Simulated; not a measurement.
## Electronic structure of C2H6S4W (WS2(SMe)2) (charge +1, doublet) in real space

```xyz
13

W     0.0322    0.0411   -0.9481
S     2.1586    0.1277   -0.5793
S    -0.2398   -0.8129   -2.9168
S    -1.0355    2.0496   -0.8205
C    -0.1926    3.0668    0.4613
H     0.2037    2.4522    1.2884
H    -0.9708    3.7573    0.8400
H     0.6133    3.6408   -0.0336
S    -0.9452   -1.4114    0.5971
C    -0.0307   -2.9945    0.5197
H     0.4321   -3.1584   -0.4699
H    -0.7700   -3.7876    0.7485
H     0.7447   -2.9705    1.3131
```

Geometry: PBE-D4/def2-SVP; ⟨S²⟩ = 0.81, above the pure value of 0.75; core potentials replace the inner electrons of W.

Computed with an electronic-structure code, UKS PBE0-D4/def2-TZVP.

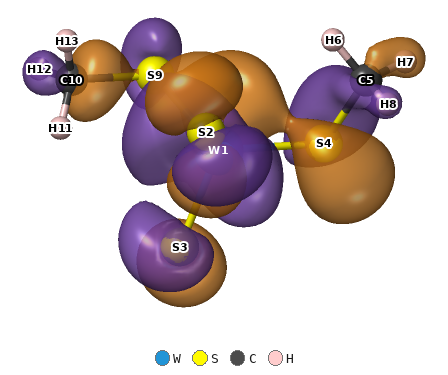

Figure 1. One frontier orbital at ±0.06 Å⁻³ᐟ² (orange and purple are the two phases), seen across its widest extent.

Which orbital is it: HOMO (α) or LUMO (α)?

Answer. The LUMO (α), at −7.77 eV. By Hirshfeld shares it lies mainly on W1 (about 50 %), S4 (about 15 %), S2 (about 10 %), S3 (about 10 %) and S9 (about 5 %).

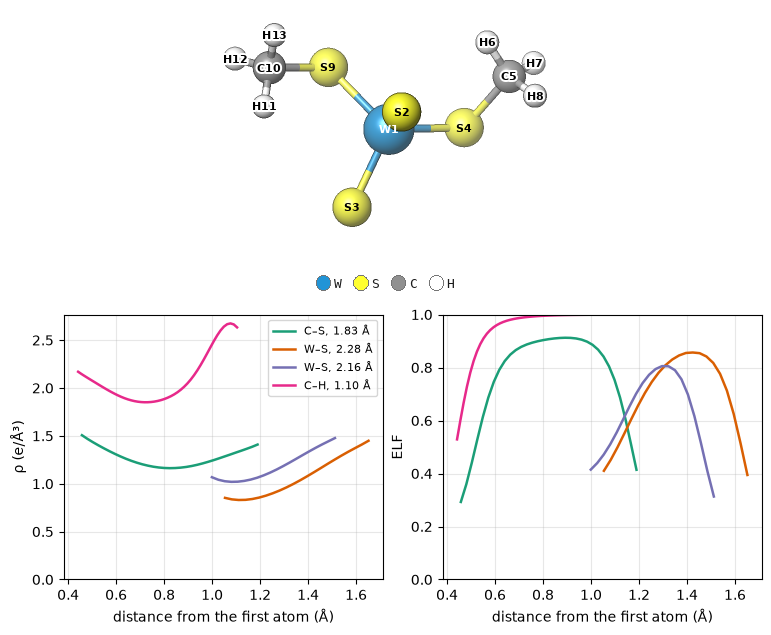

Figure 2. Electron density and ELF along straight lines between neighbouring atoms. The curves leave out the atomic cores. The structure is drawn too.

Compare the contacts.

Answer. C–S (1.83 Å): ρ is about 1.2 e/Å³ halfway; the ELF peaks at about 0.90 between the atoms; a shared electron pair.
W–S (2.28 Å): ρ is about 0.83 e/Å³ halfway; the ELF peaks at about 0.85 in the valence shell of S, 0.9 Å from its nucleus, and is about 0.55 at the midpoint.
W–S (2.16 Å): the density is about 1 e/Å³ at the midpoint; the ELF peaks at about 0.80 in the valence shell of S, 0.9 Å from its nucleus, and is about 0.50 at the midpoint.
C–H (1.10 Å): ρ at the midpoint is about 2 e/Å³; the ELF climbs to about 1 towards the hydrogen, as it does in any bond to H: an ordinary covalent bond to hydrogen.

The PBE0-D4/def2-TZVP single point behind this (13 atoms in its input) took 11 s (wall time) on one NVIDIA H100 GPU, with 2 threads of AMD EPYC 7R13. Launch command: `dft run in.yaml --threads 2 --pin off --events-out ev --progress --plain --max-ram 32768MiB --backend cuda --devices 0, --max-vram 18GiB`. The host and GPU were shared, so the time is rough. The program was a development build.
